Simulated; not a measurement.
## Dielectric response of Li2O (111) films

Wanted: ε of antifluorite Li2O (111) by finite fields on slabs, and the band edges against the vacuum where run.

Program: an electronic-structure code. Level of theory: plane-wave DFT, PBE, built-in PAW, in the first sound run; inputs show where later runs differ. Results are calculated unless marked as measured.

**1. Starting point**

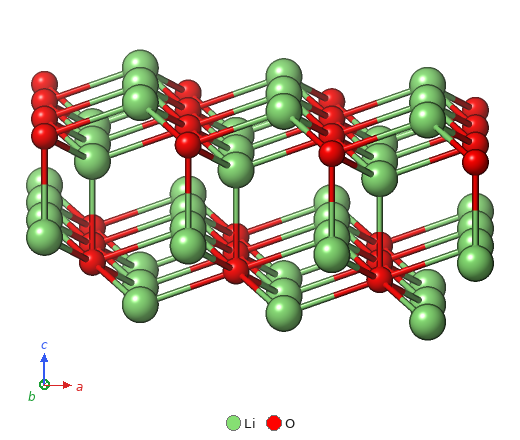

Start, viewed nearly edge on; lithium green, oxygen red. 3×3×1 cells are drawn. Some periodic images of atoms are drawn too.

The cell holds 6 atoms: 4 Li and 2 O. Its edges and angles: a = 3.267 Å, b = 3.267 Å, c = 22.001 Å, α = 90.0°, β = 90.0°, γ = 120.0°. It derives from Li2O (antifluorite Li2O). Vacuum lies along c.

**2. Relaxation, 6 atoms, units 2**

The structure is relaxed first, because levels and dipoles at a surface follow the positions of the outer atoms.

input.yaml reads:

```yaml
crystal:
  lattice:
    - [3.26683333, 0.0, 0.0]
    - [-1.63341666, 2.82916065, 0.0]
    - [0.0, 0.0, 22.0010373655]
  atoms:
    - { symbol: Li, position: [0.66666667, 0.33333333, 0.4090716201] }
    - { symbol: O, position: [0.33333333, 0.66666667, 0.4393810801] }
    - { symbol: Li, position: [0.0, 0.0, 0.46969054] }
    - { symbol: Li, position: [0.33333333, 0.66666667, 0.53030946] }
    - { symbol: O, position: [0.0, 0.0, 0.5606189199] }
    - { symbol: Li, position: [0.66666667, 0.33333333, 0.5909283799] }
kpoints:
  mp_grid: { grid: [12, 12, 1] }
hamiltonian:
  xc: pbe
scf:
  occupations: { method: fixed }
  convergence: { dr2_threshold: 1.0e-09 }
efield:
  axis: 3
  dipole_correction: true
  ramp_position: 0.97
  ramp_width: 0.06
relax:
  f_tol: 0.003
  max_steps: 100
output:
  eigenvalues: true
  write_potential: true
  write_density: true
  volumetric_format: npy
```

On the command line:

```sh
dft run input.yaml --threads 4 --pin off --max-ram 8192MiB --backend cpu --events-out ev --progress --plain --runs-dir out
```

Numbers of over 12 decimals in the logs are rounded to 6 here.

Output:

```text
Engine: dft, aarch64-unknown-linux-gnu
Pseudopotentials: kind: paw
Pseudopotential: Li, paw, valence charge 3, recommended cutoff 420 eV (normal), Li.paw
Pseudopotential: O, paw, valence charge 6, recommended cutoff 420 eV (normal), O.paw
Functional definition: PBE
  parameter kappa = 0.804
  parameter beta = 0.066725
  exchange = pbe_x(kappa = kappa, mu = beta*pi^2/3)
  correlation = pbe_c(beta = beta)
Crystal: 6 atoms, lattice volume = 203.342 Å³
Basis set: ecut = 420 eV, 4069 PW (Γ), exchange–correlation on 48×48×300 points (8 copies of the dense FFT grid, shifted against one another)
Bands: 18, of which v1, the nominal top of the filled ones, is band 12 counted from 1 (11 counted from 0)
Symmetry: 6 space group operations
k-points: 19 of 144 (time reversal used)
Non-local potential: Li, projectors of the file, l = 0: 3, l = 1: 2, l = 2: 1
Non-local potential: O, projectors of the file, l = 0: 2, l = 1: 2, l = 2: 1
PAW form: soft (Blöchl's): semilocal exchange-correlation on the pseudo side does not see the compensation charge
PAW one-centre angular grid: Li, 110 points (default); XC on 64 Gauss nodes
PAW one-centre angular grid: O, 110 points (default); XC on 64 Gauss nodes
Initial density: superposition of atomic densities (neutral atoms: chi_scale 0, normalization atom), corrected by the library's trained network
Initial wavefunctions: pseudopotential atomic-orbital guess
Functional: x = pbe(κ = 0.804, μ = 0.219515), c = pbe(β = 0.066725)
SCF iter   1: F=—  HF=-1959.095779 eV  |F-HF|=—  |Δ(HF+E_count)|=         —  Δρ=1.05e-3  dr2=1.58e-3  ethr=1.77e-3  p=0.000 e·Å  D=5.00e-14 V/Å  ΔV_dip=-0.00 eV  dr2_dipole=2.59e-9  V_vac-E_F(+/−)=3.84/3.84 eV  ⟨swp⟩=4.3  Hψ=1463  notcnv=0  defer=70
efield: sawtooth ramp at fractional position 0.9700 (set: `efield.ramp_position`, or a place that a band, a saddle search or an elastic batch's reference lends), width 0.0600; the density the first Hamiltonian is built on has a dipole p = 0.000 e·Å; the dipole correction subtracts the counter field D = 5.00e-14 V/Å, which shifts the + side's vacuum level by -0.00 eV against the − side's; the planar-averaged density in the ramp window peaks in size at 9.3e-6 e/Å³
preconditioner: auto → none  [insulator: Δε(μ)=2.559 eV  Ē_g=10.614 eV  n_scr=12 (ndim 8)  ℏωp=10.4 eV  f_vac=0.696  ε∞_Penn≈2.0]
SCF iter   2: F=—  HF=-1959.097641 eV  |F-HF|=—  |Δ(HF+E_count)|=   1.86e-3  Δρ=7.41e-4  dr2=7.70e-4  ethr=6.60e-6  p=-0.000 e·Å  D=-3.40e-5 V/Å  ΔV_dip=0.00 eV  dr2_dipole=6.65e-9  V_vac-E_F(+/−)=3.74/3.74 eV  ⟨swp⟩=3.3  Hψ=739  notcnv=0  defer=76  κ⁻¹=1.0e0(r=1)
density mixer auto → broyden: gapped, with few screened modes (density of states about μ 0.03 of a free-electron gas's, 12 screened modes)
SCF iter   3: F=—  HF=-1959.097876 eV  |F-HF|=—  |Δ(HF+E_count)|=   2.35e-4  Δρ=3.06e-4  dr2=1.36e-4  ethr=3.21e-6  p=0.000 e·Å  D=2.69e-6 V/Å  ΔV_dip=-0.00 eV  dr2_dipole=2.71e-11  V_vac-E_F(+/−)=3.74/3.74 eV  ⟨swp⟩=2.3  Hψ=499  notcnv=0  defer=75  κ⁻¹=7.0e-2(r=2)
SCF iter   4: F=—  HF=-1959.098067 eV  |F-HF|=—  |Δ(HF+E_count)|=   1.91e-4  Δρ=5.12e-5  dr2=9.97e-6  ethr=5.68e-7  p=0.000 e·Å  D=9.50e-6 V/Å  ΔV_dip=-0.00 eV  dr2_dipole=5.29e-10  V_vac-E_F(+/−)=3.68/3.68 eV  ⟨swp⟩=2.3  Hψ=473  notcnv=0  defer=75  κ⁻¹=1.6e-2(r=3)
SCF iter   5: F=—  HF=-1959.098080 eV  |F-HF|=—  |Δ(HF+E_count)|=   1.23e-5  Δρ=2.80e-5  dr2=1.05e-6  ethr=4.15e-8  p=-0.000 e·Å  D=-1.96e-6 V/Å  ΔV_dip=0.00 eV  dr2_dipole=2.01e-11  V_vac-E_F(+/−)=3.68/3.68 eV  ⟨swp⟩=2.0  Hψ=465  notcnv=0  defer=76  κ⁻¹=5.0e-4(r=4)
SCF iter   6: F=—  HF=-1959.098051 eV  |F-HF|=—  |Δ(HF+E_count)|=   2.88e-5  Δρ=9.57e-6  dr2=1.52e-7  ethr=4.37e-9  p=0.000 e·Å  D=3.44e-6 V/Å  ΔV_dip=-0.00 eV  dr2_dipole=6.69e-11  V_vac-E_F(+/−)=3.68/3.68 eV  ⟨swp⟩=2.0  Hψ=494  notcnv=0  defer=75  κ⁻¹=1.1e-5(r=5)
SCF iter   7: F=—  HF=-1959.098051 eV  |F-HF|=—  |Δ(HF+E_count)|=   1.50e-8  Δρ=3.01e-6  dr2=1.35e-8  ethr=6.34e-10  p=-0.000 e·Å  D=-4.36e-6 V/Å  ΔV_dip=0.00 eV  dr2_dipole=1.10e-10  V_vac-E_F(+/−)=3.68/3.68 eV  ⟨swp⟩=2.0  Hψ=467  notcnv=0  defer=75  κ⁻¹=2.9e-6(r=6)
SCF iter   8: F=—  HF=-1959.098051 eV  |F-HF|=—  |Δ(HF+E_count)|=   3.26e-8  Δρ=8.91e-7  dr2=1.51e-9  ethr=5.64e-11  p=0.000 e·Å  D=2.89e-6 V/Å  ΔV_dip=-0.00 eV  dr2_dipole=4.88e-11  V_vac-E_F(+/−)=3.68/3.68 eV  ⟨swp⟩=2.0  Hψ=429  notcnv=0  defer=73  κ⁻¹=6.6e-7(r=7)
iter 9 did not close the SCF: its close was put off until two iterations running show no level that it waits for move by more than its bar (scf_convergence_deferred on its scf_iter line)
SCF iter   9: F=-1959.098051 eV  HF=-1959.098051 eV  |F-HF|=3.61e-10  |Δ(HF+E_count)|=   2.18e-9  Δρ=1.97e-7  dr2=4.79e-11  ethr=4.17e-12  p=0.000 e·Å  D=6.40e-8 V/Å  ΔV_dip=-0.00 eV  dr2_dipole=1.30e-14  V_vac-E_F(+/−)=3.68/3.68 eV  ⟨swp⟩=15.1  Hψ=2443  notcnv=0  κ⁻¹=2.7e-8(r=8)
iter 10 did not close the SCF: its close was put off until two iterations running show no level that it waits for move by more than its bar (scf_convergence_deferred on its scf_iter line)
SCF iter  10: F=-1959.098051 eV  HF=-1959.098051 eV  |F-HF|=3.07e-11  |Δ(HF+E_count)|=  3.44e-10  Δρ=1.05e-7  dr2=1.62e-11  ethr=1.00e-12  p=-0.000 e·Å  D=-3.18e-7 V/Å  ΔV_dip=0.00 eV  dr2_dipole=5.41e-13  V_vac-E_F(+/−)=3.68/3.68 eV  ⟨swp⟩=5.3  Hψ=1728  notcnv=0  κ⁻¹=5.3e-8(r=8)
SCF iter  11: F=-1959.098051 eV  HF=-1959.098051 eV  |F-HF|=8.41e-12  |Δ(HF+E_count)|=  4.98e-11  Δρ=1.12e-8  dr2=1.48e-13  ethr=1.00e-12  p=0.000 e·Å  D=6.01e-9 V/Å  ΔV_dip=-0.00 eV  dr2_dipole=1.55e-16  V_vac-E_F(+/−)=3.68/3.68 eV  ⟨swp⟩=5.5  Hψ=1616  notcnv=0
SCF 1 converged in 11 iterations: F = -1959.098051 eV  dr2 = 1.48e-13
  greatest PAW one-centre occupation: 1.000 electrons in one spin orbital (limit 2), on the Li atom at site 3 (counted from 0), in its partial waves of l = 0
relax step   1: F+E_penalty+E_count = -1959.09805107 eV  Δ(F+E_penalty+E_count) = +0.000e0 eV  max|allowed force component| = 2.500e-1 eV/Å  Δτ_max = 0.0000 Å  (11 SCF iters, accepted)
Initial density: handed on by an earlier stage of this run
Initial wavefunctions: those handed on with the density
iter 1 solved again at ethr=6.33e-6 eV; its pass at ethr=3.10e-3 eV (dr2=1.52e-3 eV) is discarded
SCF iter   1: F=—  HF=-1959.107727 eV  |F-HF|=—  |Δ(HF+E_count)|=         —  Δρ=5.44e-4  dr2=1.44e-3  ethr=6.33e-6  p=0.000 e·Å  D=6.01e-9 V/Å  ΔV_dip=-0.00 eV  dr2_dipole=5.66e-15  V_vac-E_F(+/−)=3.74/3.74 eV  ⟨swp⟩=2.2  Hψ=1289  notcnv=0  defer=76
[...]
SCF iter   6: F=—  HF=-1959.108771 eV  |F-HF|=—  |Δ(HF+E_count)|=   8.47e-9  Δρ=7.25e-7  dr2=1.82e-9  ethr=9.70e-11  p=-0.000 e·Å  D=-3.29e-8 V/Å  ΔV_dip=0.00 eV  dr2_dipole=1.00e-17  V_vac-E_F(+/−)=3.94/3.94 eV  ⟨swp⟩=2.0  Hψ=460  notcnv=0  defer=36  κ⁻¹=3.6e-7(r=5)
SCF iter   7: F=-1959.108771 eV  HF=-1959.108771 eV  |F-HF|=1.27e-11  |Δ(HF+E_count)|=  4.06e-10  Δρ=1.85e-7  dr2=8.69e-11  ethr=4.17e-12  p=-0.000 e·Å  D=-3.52e-8 V/Å  ΔV_dip=0.00 eV  dr2_dipole=4.12e-19  V_vac-E_F(+/−)=3.94/3.94 eV  ⟨swp⟩=13.2  Hψ=2052  notcnv=0
SCF 3 converged in 7 iterations: F = -1959.108771 eV  dr2 = 8.69e-11
relax step   3: F+E_penalty+E_count = -1959.10877079 eV  Δ(F+E_penalty+E_count) = -1.367e-3 eV  max|allowed force component| = 2.452e-2 eV/Å  Δτ_max = 0.0134 Å  (7 SCF iters, accepted)
[...]
relax step   4: F+E_penalty+E_count = -1959.10888181 eV  Δ(F+E_penalty+E_count) = -1.110e-4 eV  max|allowed force component| = 7.415e-3 eV/Å  Δτ_max = 0.0033 Å  (8 SCF iters, accepted)
SCF iter   1: F=—  HF=-1959.108941 eV  |F-HF|=—  |Δ(HF+E_count)|=         —  Δρ=7.40e-5  dr2=3.73e-5  ethr=1.13e-6  p=0.000 e·Å  D=5.48e-8 V/Å  ΔV_dip=-0.00 eV  dr2_dipole=3.90e-14  V_vac-E_F(+/−)=3.94/3.94 eV  ⟨swp⟩=2.0  Hψ=799  notcnv=0  defer=63
efield: sawtooth ramp at fractional position 0.9700 (set: `efield.ramp_position`, or a place that a band, a saddle search or an elastic batch's reference lends), width 0.0600; the density the first Hamiltonian is built on has a dipole p = 0.000 e·Å; the dipole correction subtracts the counter field D = 5.48e-8 V/Å, which shifts the + side's vacuum level by -0.00 eV against the − side's; the planar-averaged density in the ramp window peaks in size at 2.2e-6 e/Å³
preconditioner: auto → none  [insulator: Δε(μ)=2.880 eV  Ē_g=10.919 eV  n_scr=12 (ndim 8)  ℏωp=10.4 eV  f_vac=0.697  ε∞_Penn≈1.9]
SCF iter   2: F=—  HF=-1959.108926 eV  |F-HF|=—  |Δ(HF+E_count)|=   1.50e-5  Δρ=2.52e-5  dr2=5.16e-6  ethr=1.56e-7  p=-0.000 e·Å  D=-7.69e-8 V/Å  ΔV_dip=0.00 eV  dr2_dipole=1.78e-14  V_vac-E_F(+/−)=3.95/3.95 eV  ⟨swp⟩=2.0  Hψ=608  notcnv=0  defer=27  κ⁻¹=1.0e0(r=1)
density mixer auto → broyden: gapped, with few screened modes (density of states about μ 0.02 of a free-electron gas's, 12 screened modes)
SCF iter   3: F=—  HF=-1959.108925 eV  |F-HF|=—  |Δ(HF+E_count)|=   1.05e-6  Δρ=1.75e-5  dr2=5.17e-7  ethr=2.15e-8  p=-0.000 e·Å  D=-9.47e-9 V/Å  ΔV_dip=0.00 eV  dr2_dipole=9.03e-15  V_vac-E_F(+/−)=3.94/3.94 eV  ⟨swp⟩=2.0  Hψ=429  notcnv=0  defer=27  κ⁻¹=2.5e-2(r=2)
SCF iter   4: F=—  HF=-1959.108895 eV  |F-HF|=—  |Δ(HF+E_count)|=   3.04e-5  Δρ=6.96e-6  dr2=8.80e-8  ethr=2.15e-9  p=-0.000 e·Å  D=-5.77e-8 V/Å  ΔV_dip=0.00 eV  dr2_dipole=9.88e-16  V_vac-E_F(+/−)=3.94/3.94 eV  ⟨swp⟩=2.0  Hψ=463  notcnv=0  defer=27  κ⁻¹=3.1e-3(r=3)
SCF iter   5: F=—  HF=-1959.108894 eV  |F-HF|=—  |Δ(HF+E_count)|=   5.59e-9  Δρ=1.60e-6  dr2=2.19e-9  ethr=3.67e-10  p=-0.000 e·Å  D=-4.63e-8 V/Å  ΔV_dip=0.00 eV  dr2_dipole=1.38e-15  V_vac-E_F(+/−)=3.94/3.94 eV  ⟨swp⟩=2.0  Hψ=420  notcnv=0  defer=27  κ⁻¹=4.5e-5(r=4)
iter 6 did not close the SCF: its close was put off until two iterations running show no level that it waits for move by more than its bar (scf_convergence_deferred on its scf_iter line)
SCF iter   6: F=-1959.108894 eV  HF=-1959.108894 eV  |F-HF|=1.66e-11  |Δ(HF+E_count)|=  8.50e-10  Δρ=2.64e-7  dr2=9.08e-11  ethr=4.17e-12  p=-0.000 e·Å  D=-2.19e-9 V/Å  ΔV_dip=0.00 eV  dr2_dipole=8.44e-15  V_vac-E_F(+/−)=3.94/3.94 eV  ⟨swp⟩=10.6  Hψ=1990  notcnv=0  κ⁻¹=2.2e-7(r=5)
iter 7 did not close the SCF: its close was put off until two iterations running show no level that it waits for move by more than its bar (scf_convergence_deferred on its scf_iter line)
SCF iter   7: F=-1959.108894 eV  HF=-1959.108894 eV  |F-HF|=7.66e-11  |Δ(HF+E_count)|=  5.12e-11  Δρ=2.08e-7  dr2=9.09e-11  ethr=1.00e-12  p=-0.000 e·Å  D=-1.35e-7 V/Å  ΔV_dip=0.00 eV  dr2_dipole=4.85e-14  V_vac-E_F(+/−)=3.94/3.94 eV  ⟨swp⟩=5.1  Hψ=1744  notcnv=0  κ⁻¹=5.9e-8(r=6)
SCF iter   8: F=-1959.108894 eV  HF=-1959.108894 eV  |F-HF|=1.21e-11  |Δ(HF+E_count)|=  3.27e-11  Δρ=1.53e-8  dr2=3.77e-13  ethr=1.00e-12  p=-0.000 e·Å  D=-7.23e-9 V/Å  ΔV_dip=0.00 eV  dr2_dipole=6.81e-15  V_vac-E_F(+/−)=3.94/3.94 eV  ⟨swp⟩=5.3  Hψ=1653  notcnv=0
SCF 5 converged in 8 iterations: F = -1959.108894 eV  dr2 = 3.77e-13
relax step   5: F+E_penalty+E_count = -1959.10889450 eV  Δ(F+E_penalty+E_count) = -1.269e-5 eV  max|allowed force component| = 4.362e-4 eV/Å  Δτ_max = 0.0014 Å  (8 SCF iters, accepted)
WARN: The output density's exchange-correlation potential varies sharply where the density is thin. Do not read a vacuum level from v_tot or v_xc, or from such a field of the output density. On a cell that repeats whose density bears no net charge and no dipole along the vacuum's axis use v_es (v_loc + v_h of the components); under efield.dipole_correction with no amplitude use v_es + v_field, which holds any externa [...]
SCF converged after 8 iterations
Stability not checked: this state was not tested for a lower state beside it, because the mixer in use, unlike msr1, does not test its closes by its own steps (another_mixer; see scf.mixing.algorithm and scf.lower_state_search)
Free energy (F): -1959.108894 eV
Harris-Foulkes:  -1959.108894 eV  (|F-HF|=1.21e-11)
Internal energy: -1959.108894 eV  (E = F + TS)
E sigma→0 (E₀):  -1959.108894 eV
Fermi energy:    -2.272913 eV
Dipole field:    D = -0.000000 V/Å  (p = -0.000000 e·Å, saw-weighted, corrected)
Work function:   Φ+ = 3.9411 eV   Φ− = 3.9411 eV
Levels:          The Fermi level and band energies are counted from a zero that moves with the ramp; work functions are not
--- Per-component energies (eV) ---
  E_band       = -471.713805
  E_kinetic    = 441.987376
  E_local      = -13486.744918  (includes V_loc(G=0)·N_el)
  E_nonlocal   = -36.451838
  E_hartree    = 6489.653197
  E_xc         = -193.890898
  E_vxc        = -247.999860  (∫ρ·V_xc dr)
  E_paw        = -400.083487  (= ΣΔE_a)
  E_vpaw       = -121.816087  (= ΣTr[D̂ρ^β])
  E_aug_tail   = 0.005123  (compensation charges beyond the density's cutoff)
  E_efield     = 0.000000  (sawtooth field / dipole correction)
  E_vefield    = 0.000000  (∫n·V_field dr)
  E_ewald      = 5226.416551
  E_smearing   = -0.000000  (= −TS)
  E_closure    = 0.000000  (closes the sum)
  Σ components = -1959.108894   (vs F -1959.108894, Δ=0.00e0)
--- Forces (eV/Å), atoms counted from 1 ---
  atom   1  Li     0.00000000     0.00000000     0.00032547
  atom   2  O      0.00000000     0.00000000     0.00000889
  atom   3  Li    -0.00000000    -0.00000000    -0.00043597
  atom   4  Li     0.00000000     0.00000000     0.00043620
  atom   5  O     -0.00000000    -0.00000000    -0.00000916
  atom   6  Li    -0.00000000    -0.00000000    -0.00032523
  max |Σ_I F_I| component: 2.06e-7 eV/Å
--- Band table (eV; the first three rows and the last of 19) ---
  k-point 0: bands = [... 8 lower, -2.4898, -2.4898, -2.2729, -2.2729, 0.6112, 0.8550, 1.7978, 2.4228, ... 2 higher]
  k-point 1: bands = [... 8 lower, -2.5971, -2.5580, -2.4230, -2.3110, 0.7446, 0.9604, 1.9293, 2.5426, ... 2 higher]
  k-point 2: bands = [... 8 lower, -2.7882, -2.7306, -2.7286, -2.4197, 1.1295, 1.2769, 2.3211, 2.9013, ... 2 higher]
  k-point 18: bands = [... 8 lower, -3.9127, -3.3969, -2.9422, -2.9422, 4.8310, 5.6597, 5.6597, 6.0882, ... 2 higher]
--- Relaxed structure (5 steps of the walk, 5 accepted, 0 SCFs on fresh bases) ---
  F+E_penalty+E_count = -1959.10889450 eV   max|allowed force component| = 4.362e-4 eV/Å
  atoms:
    - { symbol: Li, position: [0.666667, 0.333333, 0.410695] }
    - { symbol: O, position: [0.333333, 0.666667, 0.438826] }
    - { symbol: Li, position: [0, 0, 0.469498] }
    - { symbol: Li, position: [0.333333, 0.666667, 0.530502] }
    - { symbol: O, position: [-1.598454448551563e-19, 0, 0.561174] }
    - { symbol: Li, position: [0.666667, 0.333333, 0.589305] }
```

The job ended after 11 s (4 threads of Arm Neoverse V1, shared host; peak memory 0.46 GiB).

Step by step:

```csv
step,energy less that of the first step (eV),largest force component (eV/Å)
1,0.0000,0.2500
2,-0.0094,0.0746
3,-0.0107,0.0245
4,-0.0108,0.0074
5,-0.0108,0.0004
```

The run keeps the 6 symmetry operations that it works with, so distortions that break them were not tested.

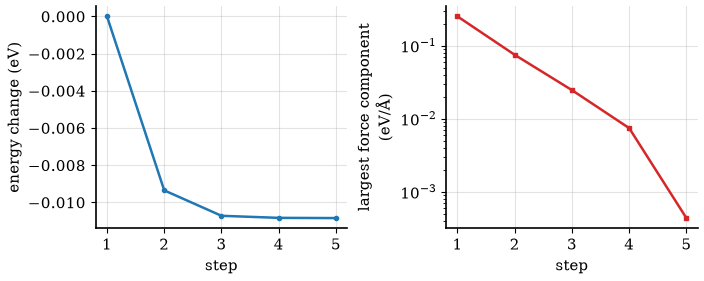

Energy and largest force along the relaxation.

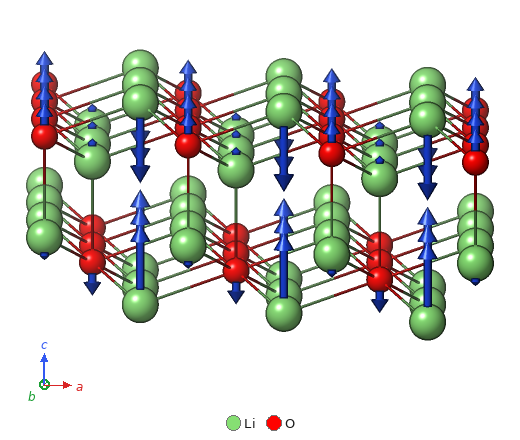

Displacements in the relaxation, exaggerated; the longest in the cell stands for 0.04 Å. 3×3×1 cells are drawn. Some periodic images of atoms are drawn too.

The atoms that moved most (Å):

```csv
atom,dx,dy,dz,length
Li6,0.000,0.000,-0.036,0.036
Li1,0.000,0.000,0.036,0.036
O5,0.000,0.000,0.012,0.012
O2,0.000,0.000,-0.012,0.012
```

Final coordinates:

```cif
data_structure
_symmetry_space_group_name_H-M 'P 1'
_symmetry_Int_Tables_number 1
_cell_length_a 3.2668
_cell_length_b 3.2668
_cell_length_c 22.0010
_cell_angle_alpha 90.000
_cell_angle_beta 90.000
_cell_angle_gamma 120.000
_cell_volume 203.34
loop_
_atom_site_label
_atom_site_type_symbol
_atom_site_fract_x
_atom_site_fract_y
_atom_site_fract_z
_atom_site_occupancy
Li1 Li 0.66667 0.33333 0.41069 1
O2 O 0.33333 0.66667 0.43883 1
Li3 Li 0.00000 0.00000 0.46950 1
Li4 Li 0.33333 0.66667 0.53050 1
O5 O 0.00000 0.00000 0.56117 1
Li6 Li 0.66667 0.33333 0.58931 1
```

Numbers from this step:

| Item | Value |
| --- | --- |
| gap on the k-mesh | 2.884 eV |
| dipole along the normal | -1.32e-7 e·Å |
| ionisation energy, upper face | 3.941 eV |
| electron affinity, upper face | 1.057 eV |

Running mean over 2.667 Å of the planar mean; the ramp of the sawtooth is left out. The electron's electrostatic potential energy less the highest filled level by z:

```csv
z (Å),electron's electrostatic potential energy less the highest filled level (eV)
3,3.94
4,3.94
5,3.94
6,3.93
7,3.78
8,2.20
9,-0.650
10,-1.59
11,-1.59
12,-1.59
13,-0.652
14,2.20
15,3.78
16,3.93
17,3.94
18,3.94
19,3.94
```

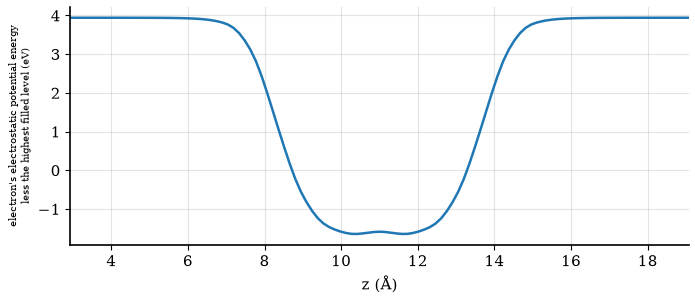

Electron's electrostatic potential energy less the highest filled level against z.

The relaxation took 5 steps and lowered the energy by 0.011 eV; the largest force on the free atoms ends at 4.4e-4 eV/Å.

The gap is 2.88 eV, with the valence edge 3.94 eV and the conduction edge 1.06 eV under the upper vacuum level.

(Part 1 of 4 ends here.)

[Logs are printed without paths, hosts, clocks, repeated set-up lines and the standing remarks that a program may print on its own settings, such as how far it seeks lower states.]

[Hosts, paths, dates, database ids (printed as entryN), source tags and the programs' standing remarks are cut or masked in the printed files.]

[Maps of the electrostatic potential energy from the program leave out the sawtooth potential of an applied field or a dipole correction, so their vacuum need not be flat; planar profiles and work functions include it.]
